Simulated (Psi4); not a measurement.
# MgF2 (SMILES [F][Mg][F]) at M06-2X/6-31G(d) (spherical functions, sweep point 3)

Aim: the vertical ionisation energy of MgF2 at M06-2X/6-31G* (spherical functions, sweep point 3), from 2 runs. Input form: a Python script.

The results are computed with Psi4 1.11.

4 further runs of the same task are left out: 4 set aside as unsound or not needed.

## Step 1: Starting point

The species is MgF2 (3 atoms), meant as a singlet with charge 0. As SMILES, `[F][Mg][F]`. Geometry: relaxed at PBE0-D4/def2-TZVP.

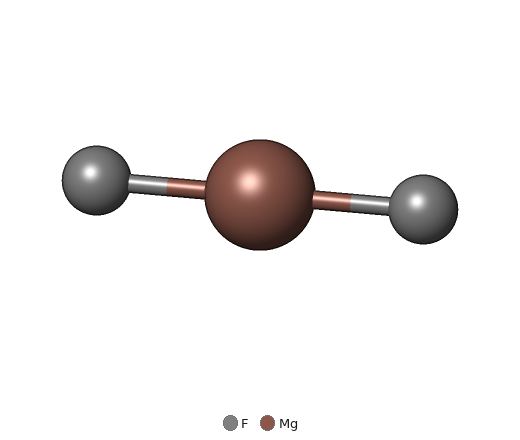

Viewed from a chosen angle; fluorine grey, magnesium brown.

## Step 2: The energy at M06-2X/6-31G(d) (spherical functions, sweep point 3)

The input, calc.py:

```python
import psi4

psi4.set_memory(1600000000)
psi4.set_num_threads(1)
psi4.set_output_file('output.dat', False)

geom = psi4.geometry("""
0 1
F     -1.414800     0.734800    -0.700800
Mg    -0.003600    -0.021600    -0.004400
F      1.407500    -0.778000     0.691900
symmetry c1
""")

options = {'basis': '6-31G*', 'reference': 'rks', 'puream': True, 'scf_type': 'pk', 'dft_radial_points': 35, 'dft_spherical_points': 110}
psi4.set_options(options)

E = psi4.energy('m06-2x')
print('E =', round(E, 9))
for k, v in sorted(psi4.core.scalar_variables().items()):
    print(f'{k:45s} {v:18.10f}')
```

Command:

```console
$ python calc.py
```

output.dat:

```text
[...]
  Running in c1 symmetry.
[...]
  Nuclear repulsion =   77.741575511207913
[...]
  Multiplicity = 1
[...]
  Nalpha       = 15
  Nbeta        = 15
[...]
    Number of basis functions: 46
[...]
   @RKS iter   1:  -399.58668122917226   -8.54282e-01   1.50435e-02 ADIIS/DIIS
[...]
   @RKS iter   7:  -399.76262411609741   -1.93379e-08   8.18639e-07 DIIS
[...]
    Orbital Energies [Eh]
    ---------------------
    Doubly Occupied:
       1A    -47.555122     2A    -25.158800     3A    -25.158729
       4A     -3.356430     5A     -2.049958     6A     -2.049958
       7A     -2.044286     8A     -1.210204     9A     -1.204512
      10A     -0.468462    11A     -0.448588    12A     -0.434221
      13A     -0.434221    14A     -0.431553    15A     -0.431553
[...]
  @RKS Final Energy:  -399.76262411609741
   => Energetics <=
    Nuclear Repulsion Energy =             77.7415755112079125
    One-Electron Energy =                -715.4131149548095436
    Two-Electron Energy =                 255.8072009191522795
    DFT Exchange-Correlation Energy =     -17.8982855916480652
    Empirical Dispersion Energy =           0.0000000000000000
    VV10 Nonlocal Energy =                  0.0000000000000000
    Total Energy =                       -399.7626241160974701
[...]
 Multipole Moments:
 ------------------------------------------------------------------------------------
     Multipole            Electronic (a.u.)      Nuclear  (a.u.)        Total (a.u.)
 ------------------------------------------------------------------------------------
 L = 1.  Multiply by 2.5417464519 to convert [e a0] to [Debye]
 Dipole X            :          0.0000456            0.0000175            0.0000631
 Dipole Y            :          0.0000546            0.0000209            0.0000755
 Dipole Z            :          0.0000842            0.0000446            0.0001288
 Magnitude           :                                                    0.0001621
[...]
```

On the terminal:

```text
E = -399.762624116
CURRENT ENERGY                                   -399.7626241161
CURRENT REFERENCE ENERGY                         -399.7626241161
DD SOLVATION ENERGY                                 0.0000000000
DFT FUNCTIONAL TOTAL ENERGY                      -399.7626241161
DFT TOTAL ENERGY                                 -399.7626241161
DFT VV10 ENERGY                                     0.0000000000
DFT XC ENERGY                                     -17.8982855916
GRID ELECTRONS ALPHA                               14.9983413795
GRID ELECTRONS BETA                                14.9983413795
GRID ELECTRONS TOTAL                               29.9966827589
NUCLEAR REPULSION ENERGY                           77.7415755112
ONE-ELECTRON ENERGY                              -715.4131149548
PCM POLARIZATION ENERGY                             0.0000000000
PE ENERGY                                           0.0000000000
SCF ITERATION ENERGY                             -399.7626241161
SCF ITERATIONS                                      7.0000000000
SCF TOTAL ENERGY                                 -399.7626241161
TWO-ELECTRON ENERGY                               255.8072009192
XC GRID RADIAL POINTS                              35.0000000000
XC GRID SPHERICAL POINTS                          110.0000000000
XC GRID TOTAL POINTS                            11250.0000000000
```

Run time: 1.8 s. Hardware: 1 thread of Intel Xeon Platinum 8488C (Sapphire Rapids), shared host; peak memory 0.23 GiB.

## Step 3: The doublet cation

The input, f2mg.py:

```python
import psi4

psi4.set_memory(1600000000)
psi4.set_num_threads(1)
psi4.core.set_output_file('psi4.out', False)

mol = psi4.geometry("""
1 2
F     -1.414800     0.734800    -0.700800
Mg    -0.003600    -0.021600    -0.004400
F      1.407500    -0.778000     0.691900
units angstrom
symmetry c1
""")

options = {'reference': 'uks', 'puream': True, 'scf_type': 'pk', 'dft_radial_points': 35, 'dft_spherical_points': 110, 'maxiter': 150}
psi4.set_options(options)

energy_value, wavefunction = psi4.energy('m06-2x/6-31G*', molecule=mol, return_wfn=True)
print(f'total energy {energy_value:.8f} hartree = {energy_value * 27.211386:.5f} eV')
for k, v in sorted(psi4.core.scalar_variables().items()):
    print(f'{k:45s} {v:18.10f}')
```

Command:

```console
$ python f2mg.py
```

psi4.out:

```text
[...]
  Running in c1 symmetry.
[...]
  Nuclear repulsion =   77.741575511207913
[...]
  Multiplicity = 2
[...]
  Nalpha       = 15
  Nbeta        = 14
[...]
    Number of basis functions: 46
[...]
   @UKS iter   1:  -399.24448661711995   -5.12087e-01   6.09280e-03 DIIS/ADIIS
[...]
   @UKS iter  11:  -399.27847202964796   -3.94351e-09   3.15689e-07 DIIS
[...]
   @S^2 Observed:                7.612638127E-01
[...]
    Orbital Energies [Eh]
    ---------------------
    Alpha Occupied:
       1A    -47.871298     2A    -25.539243     3A    -25.539120
       4A     -3.667594     5A     -2.359847     6A     -2.359494
       7A     -2.359387     8A     -1.585189     9A     -1.579583
      10A     -0.827585    11A     -0.827128    12A     -0.821142
      13A     -0.805462    14A     -0.787857    15A     -0.787228
    Alpha Virtual:
      16A     -0.278598    17A     -0.201036    18A     -0.188797
      19A     -0.108865    20A     -0.037413    21A     -0.013445
      22A     -0.010701    23A      0.052135    24A      0.052941
      25A      0.140387    26A      0.141321    27A      0.153153
[...]
  @UKS Final Energy:  -399.27847202964796
   => Energetics <=
    Nuclear Repulsion Energy =             77.7415755112079125
    One-Electron Energy =                -705.2944755443462554
    Two-Electron Energy =                 245.9669255228994302
    DFT Exchange-Correlation Energy =     -17.6924975194089917
    Empirical Dispersion Energy =           0.0000000000000000
    VV10 Nonlocal Energy =                  0.0000000000000000
    Total Energy =                       -399.2784720296479577
[...]
 Multipole Moments:
 ------------------------------------------------------------------------------------
     Multipole            Electronic (a.u.)      Nuclear  (a.u.)        Total (a.u.)
 ------------------------------------------------------------------------------------
 L = 1.  Multiply by 2.5417464519 to convert [e a0] to [Debye]
 Dipole X            :          0.0000388            0.0000175            0.0000562
 Dipole Y            :          0.0000465            0.0000209            0.0000674
 Dipole Z            :         -0.0007099            0.0000446           -0.0006653
 Magnitude           :                                                    0.0006710
[...]
```

The script printed:

```text
total energy -399.27847203 hartree = -10864.92062 eV
CURRENT ENERGY                                   -399.2784720296
CURRENT REFERENCE ENERGY                         -399.2784720296
DD SOLVATION ENERGY                                 0.0000000000
DFT FUNCTIONAL TOTAL ENERGY                      -399.2784720296
DFT TOTAL ENERGY                                 -399.2784720296
DFT VV10 ENERGY                                     0.0000000000
DFT XC ENERGY                                     -17.6924975194
GRID ELECTRONS ALPHA                               14.9982385466
GRID ELECTRONS BETA                                13.9985831393
GRID ELECTRONS TOTAL                               28.9968216859
NUCLEAR REPULSION ENERGY                           77.7415755112
ONE-ELECTRON ENERGY                              -705.2944755443
PCM POLARIZATION ENERGY                             0.0000000000
PE ENERGY                                           0.0000000000
SCF ITERATION ENERGY                             -399.2784720296
SCF ITERATIONS                                     11.0000000000
SCF TOTAL ENERGY                                 -399.2784720296
TWO-ELECTRON ENERGY                               245.9669255229
XC GRID RADIAL POINTS                              35.0000000000
XC GRID SPHERICAL POINTS                          110.0000000000
XC GRID TOTAL POINTS                            11250.0000000000
```

Run time: 2 s. Hardware: 1 thread of Intel Xeon Platinum 8488C (Sapphire Rapids), shared host; peak memory 0.23 GiB.

## Step 4: Summary of results

At M06-2X/6-31G* (spherical functions, sweep point 3):

| quantity | value |
| --- | --- |
| singlet MgF2: total energy | -399.76262 Eh |
| singlet MgF2: dipole moment | 0.00 D |
| singlet MgF2: HOMO energy | -11.74 eV |
| singlet MgF2: LUMO energy | -0.93 eV |
| singlet MgF2: HOMO–LUMO gap | 10.81 eV |
| doublet cation: total energy | -399.27847 Eh |
| doublet cation: HOMO energy (highest over α and β) | -17.19 eV |
| doublet cation: LUMO energy (lowest over α and β) | -14.86 eV |
| doublet cation: ⟨S²⟩ | 0.761 |
| vertical ionisation energy (to the doublet cation) | 13.174 eV |

**Reading.** The vertical ionisation energy comes to 13.17 eV (1271 kJ/mol). The negative HOMO energy of the first species, 11.74 eV, lies 1.43 eV below that difference.
